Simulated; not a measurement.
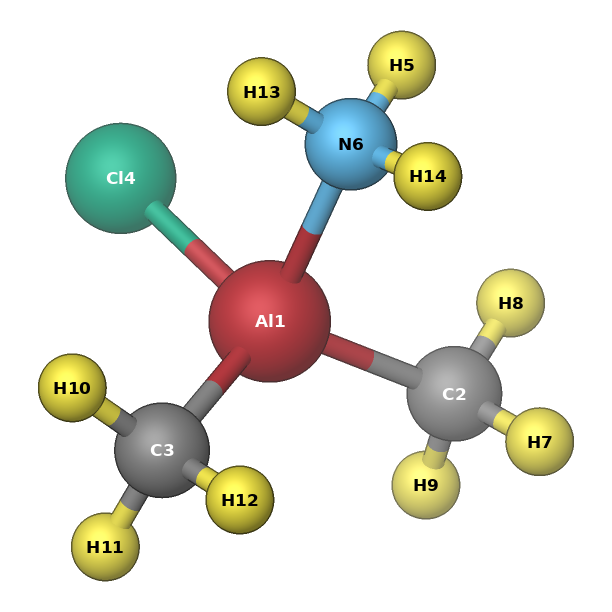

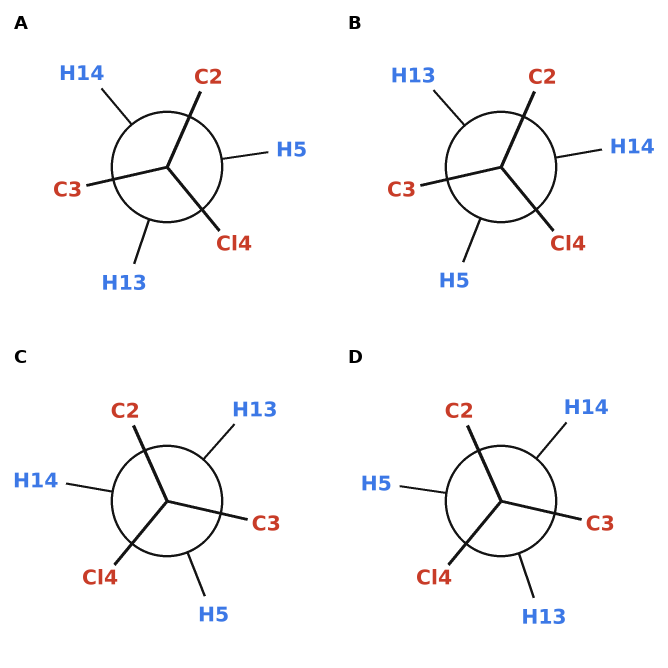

Atoms fade into the background with distance from the viewer. Bonds that would overlap in a projection are set slightly apart. The computed structure is the end point of a PBE0-D4/def2-TZVP optimisation.

### Which Newman projection shows the view along Al1–N6, with Al1 in front?

A. The torsion angle Cl4–Al1–N6–H5 is −59°, synclinal (gauche).

The PBE0-D4/def2-TZVP run behind this (14 atoms in its input) needed 45 s of wall time on 8 threads of Intel Xeon 6975P-C. The host was shared with other jobs. The program was a development build.
